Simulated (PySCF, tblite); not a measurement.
# C5H10B2F2O: geometry, infrared bands and NMR shifts

Wanted: the infrared bands and NMR shifts of C5H10B2F2O (`BC(B)(C)/C=C/OC(F)F`), by calculation.

The runs use tblite 0.8.0 and PySCF 2.14.0, with density-fitted response routines of our own; the level of theory stands in each step. All values are computed, except where a source is named. Atoms are numbered from 0 throughout.

### Step 1. Starting geometry

20 atoms, charge 0, multiplicity 1; geometry from: force field or distance geometry start.

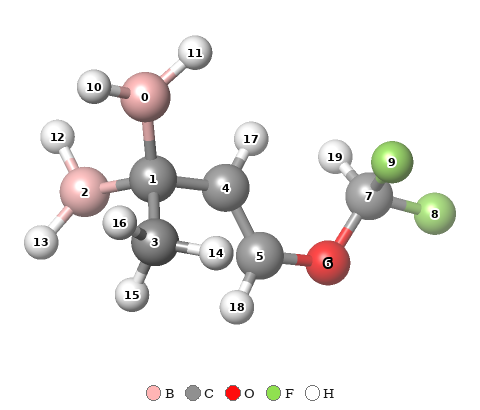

As it starts; boron pink, carbon grey, oxygen red, fluorine green, hydrogen white, atoms numbered; sticks join atoms by distance.

### Step 2. Relaxing the molecule with GFN2-xTB

Job settings and geometry (Å):

```
{"job": {"kind": "relax", "xc": "GFN2-xTB", "basis": "xTB"}, "charge": 0, "multiplicity": 1}
B     -1.502100     1.433400     1.021100
C     -1.056000     0.422900    -0.092900
B     -1.343300     1.061100    -1.497000
C     -1.733600    -0.919600     0.022600
C      0.401400     0.126100    -0.027700
C      0.905900    -1.036200    -0.448300
O      2.289700    -1.288100    -0.395800
C      3.094700    -0.452500     0.394000
F      4.430900    -0.846800     0.337000
F      2.676600    -0.555800     1.702400
H     -2.666600     1.622600     1.156500
H     -0.779200     1.780700     1.863700
H     -1.334400     2.248600    -1.581300
H     -2.169500     0.473600    -2.152000
H     -1.104600    -1.584600     0.668900
H     -1.829000    -1.388800    -0.941800
H     -2.727600    -0.730000     0.440500
H      1.087600     0.867200     0.342600
H      0.265200    -1.824600    -0.831700
H      3.088700     0.601600     0.016000
```

The run is started by

```console
> OMP_NUM_THREADS=1 python probes_run.py task.json out
```

The driver reads the jobs from task.json and runs them one after another.

The program printed:

```text
step      E/eV     max force
  0    -863.15516    2.099
  1    -863.42111    1.467
  2    -863.64010    1.047
  3    -863.75555    0.969
  4    -863.85623    0.636
  5    -863.88638    0.495
  6    -863.91606    0.396
  7    -863.93462    0.342
  8    -863.94982    0.316
  9    -863.96436    0.307
 10    -863.98091    0.408
 11    -863.99726    0.434
 12    -864.00957    0.300
 13    -864.01868    0.259
 14    -864.02875    0.268
 15    -864.03995    0.313
 16    -864.05030    0.247
 17    -864.05830    0.231
 18    -864.06428    0.255
 19    -864.07005    0.214
 20    -864.07633    0.229
 21    -864.08207    0.183
 22    -864.08757    0.205
 23    -864.09389    0.212
 24    -864.10097    0.217
 25    -864.10793    0.196
 26    -864.11433    0.185
 27    -864.12072    0.194
 28    -864.12783    0.236
 29    -864.13483    0.194
 30    -864.13964    0.173
 31    -864.14234    0.127
 32    -864.14444    0.139
 33    -864.14684    0.123
 34    -864.14953    0.174
 35    -864.15182    0.171
 36    -864.15388    0.152
 37    -864.15543    0.131
 38    -864.15713    0.109
 39    -864.15833    0.115
 40    -864.16004    0.104
 41    -864.16136    0.105
 42    -864.16265    0.087
 43    -864.16382    0.117
 44    -864.16522    0.105
 45    -864.16663    0.081
 46    -864.16777    0.081
 47    -864.16875    0.083
 48    -864.16993    0.080
 49    -864.17143    0.115
 50    -864.17314    0.114
 51    -864.17471    0.084
 52    -864.17607    0.082
 53    -864.17731    0.080
 54    -864.17847    0.085
 55    -864.17933    0.069
 56    -864.17994    0.071
 57    -864.18049    0.060
 58    -864.18106    0.066
 59    -864.18176    0.062
 60    -864.18238    0.063
 61    -864.18328    0.072
 62    -864.18418    0.063
 63    -864.18523    0.074
 64    -864.18642    0.068
 65    -864.18777    0.077
 66    -864.18956    0.132
 67    -864.18980    0.227
 68    -864.19314    0.098
 69    -864.19557    0.131
 70    -864.19872    0.117
 71    -864.19963    0.061
 72    -864.20046    0.055
 73    -864.20121    0.075
 74    -864.20181    0.068
 75    -864.20227    0.057
 76    -864.20284    0.053
 77    -864.20369    0.066
 78    -864.20487    0.072
 79    -864.20603    0.075
 80    -864.20700    0.071
 81    -864.20795    0.069
 82    -864.20890    0.068
 83    -864.20979    0.095
 84    -864.21046    0.046
 85    -864.21103    0.067
 86    -864.21148    0.050
 87    -864.21183    0.036
 88    -864.21208    0.034
 89    -864.21231    0.031
 90    -864.21250    0.032
 91    -864.21269    0.037
 92    -864.21288    0.030
 93    -864.21307    0.025
 94    -864.21326    0.028
 95    -864.21349    0.037
 96    -864.21376    0.035
 97    -864.21405    0.041
 98    -864.21436    0.047
 99    -864.21463    0.036
100    -864.21494    0.053
101    -864.21524    0.046
102    -864.21570    0.057
103    -864.21611    0.053
104    -864.21673    0.044
105    -864.21727    0.054
106    -864.21769    0.038
107    -864.21797    0.038
108    -864.21820    0.032
109    -864.21841    0.028
110    -864.21860    0.029
111    -864.21878    0.026
112    -864.21897    0.035
113    -864.21920    0.038
114    -864.21951    0.045
115    -864.21994    0.042
116    -864.22054    0.053
117    -864.22129    0.057
118    -864.22207    0.062
119    -864.22289    0.088
120    -864.22372    0.061
121    -864.22482    0.057
122    -864.22548    0.046
123    -864.22601    0.052
124    -864.22662    0.069
125    -864.22753    0.087
126    -864.22881    0.109
127    -864.23034    0.098
128    -864.23165    0.113
129    -864.23286    0.072
130    -864.23364    0.085
131    -864.23440    0.052
132    -864.23496    0.053
133    -864.23551    0.056
134    -864.23598    0.049
135    -864.23641    0.042
136    -864.23672    0.049
137    -864.23706    0.047
138    -864.23733    0.039
139    -864.23751    0.029
140    -864.23765    0.021
141    -864.23777    0.024
142    -864.23792    0.034
143    -864.23800    0.037
144    -864.23812    0.036
145    -864.23825    0.046
146    -864.23844    0.052
147    -864.23869    0.047
148    -864.23899    0.039
149    -864.23930    0.040
150    -864.23961    0.031
151    -864.23988    0.040
152    -864.24010    0.025
153    -864.24026    0.020
154    -864.24039    0.019
155    -864.24050    0.019
156    -864.24056    0.021
157    -864.24061    0.013
158    -864.24064    0.015
159    -864.24066    0.007
```

Relaxation path: (not every step is listed)

```tsv
step	energy from step 0 (eV)	largest force (eV/Å)
0	0.0000	2.0990
1	-0.2659	1.4670
2	-0.4849	1.0469
3	-0.6004	0.9690
4	-0.7011	0.6359
5	-0.7312	0.4948
6	-0.7609	0.3958
7	-0.7795	0.3415
8	-0.7947	0.3156
22	-0.9324	0.2051
36	-0.9987	0.1519
50	-1.0180	0.1141
64	-1.0313	0.0681
78	-1.0497	0.0720
92	-1.0577	0.0301
106	-1.0625	0.0375
120	-1.0686	0.0609
134	-1.0808	0.0486
148	-1.0838	0.0387
154	-1.0852	0.0190
155	-1.0853	0.0187
156	-1.0854	0.0214
157	-1.0854	0.0128
158	-1.0855	0.0147
159	-1.0855	0.0071
```

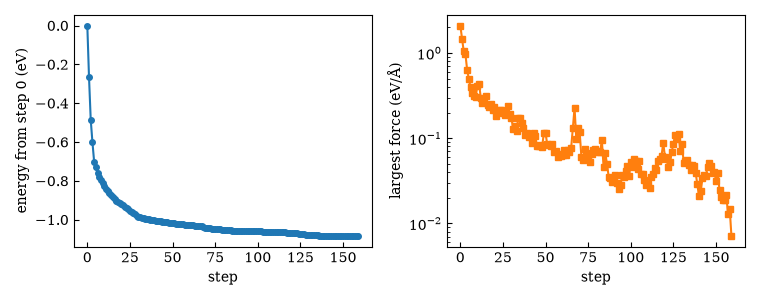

Energy and force, step by step.

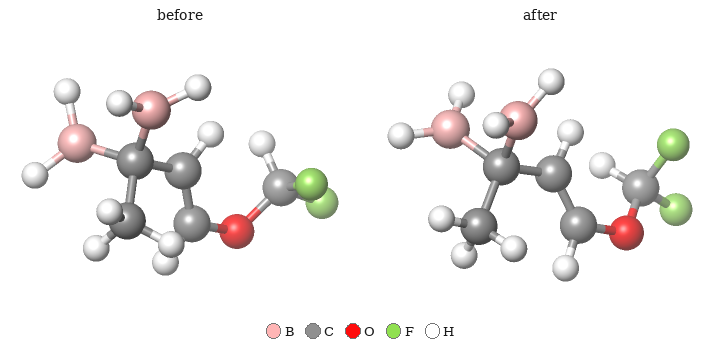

Before and after, at one scale.

Close pairs (by a distance rule), those that changed most:

```tsv
bond	before (Å)	after (Å)	change (Å)
O6–C7	1.404	1.342	-0.062
C7–F8	1.394	1.342	-0.053
B2–H13	1.207	1.167	-0.040
C3–H14	1.121	1.088	-0.033
C1–C3	1.508	1.538	+0.029
B2–H12	1.191	1.168	-0.023
B0–H10	1.188	1.167	-0.021
B0–C1	1.569	1.587	+0.018
```

The end geometry stands in the next job.

### Step 3. Vibrational analysis with GFN2-xTB

Job settings and geometry (Å):

```
{"job": {"kind": "ir", "xc": "GFN2-xTB", "basis": "xTB"}, "charge": 0, "multiplicity": 1}
B     -1.635728     1.192668     1.130356
C     -1.090966     0.301579    -0.064617
B     -1.314355     1.344757    -1.234402
C     -1.910696    -0.984802    -0.258199
C      0.375126     0.039656     0.129610
C      0.940702    -1.156253     0.140405
O      2.298339    -1.424472     0.311537
C      3.169706    -0.418001     0.143587
F      4.394096    -0.944888    -0.008464
F      3.251298     0.390362     1.237123
H     -2.748126     1.085967     1.465829
H     -0.936603     1.959162     1.664210
H     -0.489870     2.128315    -1.497891
H     -2.316067     1.333929    -1.832803
H     -1.814768    -1.634904     0.608469
H     -1.571340    -1.527050    -1.138439
H     -2.961201    -0.744446    -0.389856
H      0.975648     0.925541     0.275027
H      0.422508    -2.094176     0.039649
H      2.957149     0.237734    -0.724167
```

The program printed:

```text
mode    cm-1     km/mol
  1      39.0      0.83
  2      55.5      1.90
  3      91.7      0.61
  4     122.1      2.30
  5     181.2      0.87
  6     189.8      4.34
  7     206.2      0.28
  8     224.1      0.06
  9     239.8      0.68
 10     285.1      0.91
 11     317.4      1.35
 12     327.8      0.79
 13     405.2      7.43
 14     417.3      3.79
 15     425.5     10.89
 16     474.7      8.68
 17     576.8     17.65
 18     636.4      9.34
 19     717.0      0.17
 20     791.4     16.62
 21     795.9     18.92
 22     810.3      2.48
 23     816.5     81.13
 24     831.5     52.64
 25     902.7    165.11
 26     960.4    187.51
 27     978.3     58.97
 28     985.6     47.36
 29    1043.3    220.10
 30    1076.4     35.16
 31    1078.8     94.49
 32    1127.7    162.11
 33    1161.9    255.32
 34    1185.3    115.08
 35    1196.9     93.20
 36    1207.1     24.08
 37    1262.4     55.23
 38    1270.8     90.87
 39    1298.9     18.46
 40    1303.8      1.79
 41    1404.1      1.74
 42    1500.6      6.07
 43    1513.9      3.96
 44    1710.6     30.82
 45    2655.6     99.88
 46    2661.2     76.44
 47    2693.4     36.55
 48    2701.4    184.96
 49    2835.0     53.25
 50    3022.5     28.95
 51    3031.2     24.28
 52    3058.7     23.91
 53    3085.0     21.67
 54    3126.9     13.50
```

Which atoms move in the most intense modes:

```tsv
cm⁻¹	km/mol	atoms
903	165.1	C1 34 %, B0 15 %, B2 14 %
960	187.5	C7 55 %, F9 27 %
1043	220.1	O6 29 %, C7 27 %, C5 20 %
1128	162.1	C1 22 %, C7 17 %, O6 11 %
1162	255.3	O6 30 %, C7 16 %, C5 14 %, C1 10 %
1185	115.1	H11 24 %, H10 22 %, H12 18 %, H13 18 %
2656	99.9	H12 49 %, H13 35 %
2701	185.0	H11 39 %, H10 36 %
```

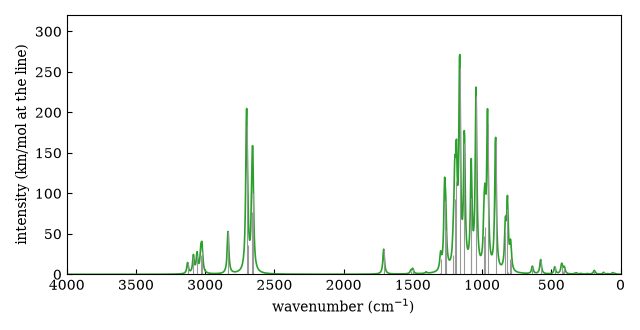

The infrared spectrum from these modes, unscaled. Lines are broadened to a width of 14 cm⁻¹ (Lorentzian).

### Step 4. Shielding tensors: PBE0/pcSseg-1

Same as in step 3 but for these lines:

```diff
@@ -1,2 +1,2 @@
-{"job": {"kind": "ir", "xc": "GFN2-xTB", "basis": "xTB"}, "charge": 0, "multiplicity": 1}
+{"job": {"kind": "nmr", "xc": "PBE0", "basis": "pcSseg-1"}, "charge": 0, "multiplicity": 1}
 B     -1.635728     1.192668     1.130356
```

Method: GIAO PBE0/pcSseg-1 NMR shielding, non-relativistic, gas phase.

The program printed:

```text
coarse grid: 17064 points
cycle   1  E = -520.2344419292  dE =  1.300e+00  |g| = 8.552e-01  |ddm| = 3.884e+00
cycle   2  E = -520.1407852245  dE =  9.366e-02  |g| = 1.174e+00  |ddm| = 1.130e+00
cycle   3  E = -520.3651645513  dE = -2.244e-01  |g| = 5.730e-02  |ddm| = 6.435e-01
cycle   4  E = -520.3655140864  dE = -3.495e-04  |g| = 3.838e-02  |ddm| = 6.585e-02
cycle   5  E = -520.3657843307  dE = -2.702e-04  |g| = 1.171e-02  |ddm| = 3.510e-02
cycle   6  E = -520.3658098608  dE = -2.553e-05  |g| = 4.298e-03  |ddm| = 1.278e-02
cycle   7  E = -520.3658142764  dE = -4.416e-06  |g| = 6.575e-04  |ddm| = 4.305e-03
final grid: 166592 points
cycle   8  E = -520.4483344714  dE = -8.212e-05  |g| = 1.231e-02  |ddm| = 4.911e-02
cycle   9  E = -520.4483025316  dE =  3.194e-05  |g| = 1.776e-02  |ddm| = 2.369e-02
cycle  10  E = -520.4483662303  dE = -6.370e-05  |g| = 2.307e-03  |ddm| = 1.470e-02
cycle  11  E = -520.4483673895  dE = -1.159e-06  |g| = 5.691e-04  |ddm| = 2.176e-03
cycle  12  E = -520.4483674546  dE = -6.509e-08  |g| = 1.498e-04  |ddm| = 5.497e-04
cycle  13  E = -520.4483674595  dE = -4.868e-09  |g| = 3.483e-05  |ddm| = 1.776e-04
cycle  14  E = -520.4483674597  dE = -2.515e-10  |g| = 1.352e-05  |ddm| = 3.595e-05
converged SCF energy = -520.4483674597

GIAO shielding tensors (ppm)
atom      isotropic    diamagn.    paramagn.     s11        s22        s33       span
  0 B        5.969     194.066    -188.097    -68.864    -34.113    120.883    189.747
  1 C      100.137     252.573    -152.435      2.392    132.519    165.501    163.108
  2 B        6.057     194.182    -188.125    -69.050    -32.439    119.660    188.710
  3 C      165.126     247.342     -82.216    151.952    165.625    177.801     25.849
  4 C       62.798     262.895    -200.097    -20.155     68.091    140.457    160.612
  5 C       46.936     254.093    -207.157    -37.294     76.594    101.508    138.802
  6 O      169.769     396.651    -226.883    127.164    149.158    232.984    105.820
  7 C       64.075     244.158    -180.084     45.124     70.416     76.684     31.559
  8 F      275.589     464.001    -188.412    175.530    301.399    349.838    174.308
  9 F      264.907     475.049    -210.142    188.943    252.815    352.963    164.020
 10 H       23.508      30.759      -7.252     14.824     26.913     28.786     13.962
 11 H       23.527      30.595      -7.068     14.785     26.785     29.012     14.228
 12 H       23.560      30.772      -7.212     14.754     26.950     28.977     14.223
 13 H       23.617      30.867      -7.250     15.053     26.937     28.860     13.807
 14 H       30.180      31.193      -1.013     26.042     29.453     35.045      9.003
 15 H       30.261      31.262      -1.001     26.112     29.546     35.125      9.012
 16 H       28.930      30.080      -1.150     25.780     25.869     35.142      9.362
 17 H       24.817      36.571     -11.754     22.103     23.983     28.366      6.263
 18 H       25.745      33.313      -7.569     21.193     25.399     30.642      9.449
 19 H       25.024      29.498      -4.475     22.289     24.890     27.891      5.602
```

Wall time 82 s (1 thread of Arm Neoverse N1, shared host); peak memory 0.97 GiB.

Shifts follow as δ = σ(reference) − σ, with reference shieldings (ppm) from runs at the same level and on the same kind of geometry: 1H TMS 31.72, 13C TMS 186.9, 19F CFCl3 170.9, 17O H2O 336.1, 11B BF3·OEt2 100.1. The references are single molecules in the gas phase, so shifts against H2O, NH3, PH3, H3PO4 or CFCl3 are not on the usual liquid scales and can be off by tens of ppm. Atoms listed in one row are averaged.

```tsv
atoms	environment	σ (ppm)	δ (ppm)	δ scaled to CDCl3
C5	alkene carbon bearing oxygen	46.9	140.0	134.7
C4	β carbon of an enol-ether or enamine type C=C	62.8	124.1	119.2
C7	sp3 CH bonded to 2 F and O	64.1	122.9	118.0
C1	allylic fully substituted sp3 carbon bonded to 2 B	100.1	86.8	82.8
C3	methyl carbon	165.1	21.8	19.4
H10, H11, H12, H13	hydrogen on a boron bonded to C	23.55	8.16	–
H17	hydrogen on a β carbon of an enol-ether or enamine type C=C	24.82	6.90	6.61
H19	hydrogen on an sp3 CH bonded to 2 F and O	25.02	6.69	6.42
H18	hydrogen on an alkene carbon bearing oxygen	25.74	5.97	5.74
H14, H15, H16	hydrogen on a methyl carbon	29.79	1.93	1.92
B0, B2	boron bonded to C, 2 H	6.0	94.1	–
O6	ether oxygen	169.8	166.3	–
F8, F9	fluorine of a CF2 group	270.2	-99.3	–
```

The scaled column applies a straight-line fit of computed shieldings to shifts measured in CDCl3, and one for carbons that bear F (root-mean-square error 0.16 ppm for H, 1.9 ppm for C).

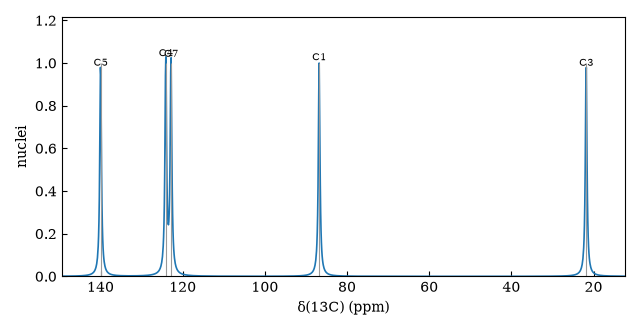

13C lines at the computed shifts, without couplings. Lines are broadened to a width of 0.47 ppm (Lorentzian).

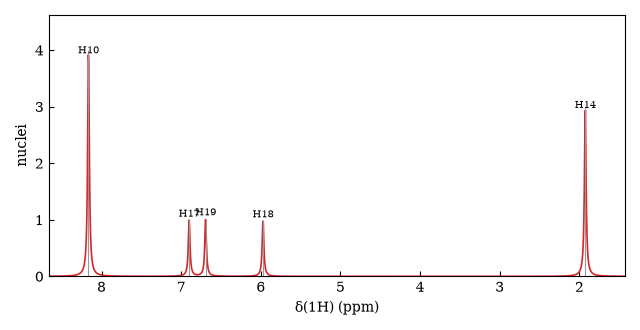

1H lines at the computed shifts, without couplings. Lines are broadened to a width of 0.02 ppm (Lorentzian).

The run also stored atomic charges by several schemes (e):

```tsv
atoms	Mulliken	IAO	Hirshfeld	ESP fit
B0, B2	0.19	0.08	0.17	0.25
C1	-0.72	-0.21	-0.10	0.30
C3	-0.17	-0.40	-0.11	-0.46
C4	-0.16	-0.18	-0.06	-0.29
C5	0.20	0.00	0.01	-0.07
O6	-0.45	-0.32	-0.12	-0.26
C7	0.69	0.61	0.20	0.51
F8, F9	-0.29	-0.30	-0.11	-0.22
```

ESP fit charges:

B0 0.28; C1 0.30; B2 0.22; C3 -0.46; C4 -0.29; C5 -0.07; O6 -0.26; C7 0.51; F8 -0.22; F9 -0.21; H10 -0.13; H11 -0.12; H12 -0.11; H13 -0.11; H14 0.12; H15 0.11; H16 0.10; H17 0.11; H18 0.17; H19 0.06

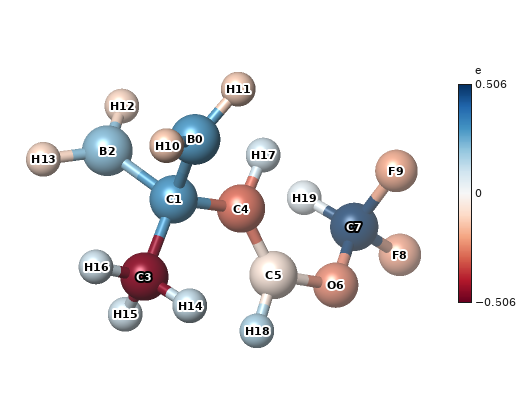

ESP fit charges, as colours on the atoms.

Mayer bond orders: B0–C1 0.92, C1–B2 0.93, C1–C3 1.05, C1–C4 0.99, C4–C5 1.86, C5–O6 0.92, O6–C7 1.04, C7–F8 1.01, C7–F9 0.95.

### Step 5. Summary of results

| quantity | value |
| --- | --- |
| strongest single infrared mode (GFN2-xTB) | 1162 cm⁻¹, 255 km/mol |
| zero-point energy (GFN2-xTB) | 90.1 kcal/mol |
| 13C shifts against TMS (PBE0/pcSseg-1) | 140.0, 124.1, 122.9, 86.8, 21.8 ppm |
| 1H shifts against TMS (PBE0/pcSseg-1, means over atoms taken as alike) | 8.16, 6.90, 6.69, 5.97, 1.93 ppm |
| 11B shifts against BF3·OEt2 (PBE0/pcSseg-1, means over atoms taken as alike) | 94.1 ppm |
| 17O shifts against H2O (PBE0/pcSseg-1) | 166.3 ppm |
| 19F shifts against CFCl3 (PBE0/pcSseg-1, means over atoms taken as alike) | -99.3 ppm |

**Reading.** The optimisation took 159 steps and gained 1.086 eV; among the close pairs (by a distance rule), O6–C7 changed most, from 1.404 to 1.342 Å. No mode is imaginary among the 54: a minimum at this level. The strongest single mode, at 1162 cm⁻¹, is spread over several atoms, O6, C7, C5, C1 among them. GFN2-xTB is a fitted tight-binding method: band positions and strengths are rough. Its intensities can rank the bands wrongly. The most deshielded carbon is C5 (alkene carbon bearing oxygen), at 140.0 ppm: an sp2 carbon further deshielded by the attached heteroatom. At PBE0/pcSseg-1: Shielding is most anisotropic at B0, B2 (span 189 ppm, paramagnetic term -188 ppm).
